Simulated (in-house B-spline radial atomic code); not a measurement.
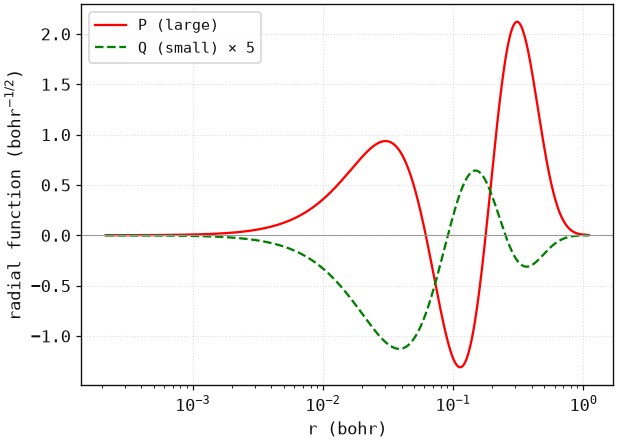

The plutonium ion Pu⁴⁸⁺ in the configuration [Kr] 4d10. All numbers are computed, not measured: Dirac-Hartree-Fock, average of configuration, Fermi nucleus, basis-set limit (an in-house B-spline radial code).

The plot shows the large and small radial components of the 4p3/2 spinor.

Question: What does the plot show?

Answer: The spinor has κ = −2: the large component has l = 1 and 2 radial nodes (r = 0.0615 and 0.177 bohr), the small one has l = 2. The small component carries 0.40 % of the norm; ⟨r⟩ = 0.315 bohr and the eigenvalue is −3113 eV.

Cost: a run of the calculation behind this took 0.94 s on one thread (processor not recorded).
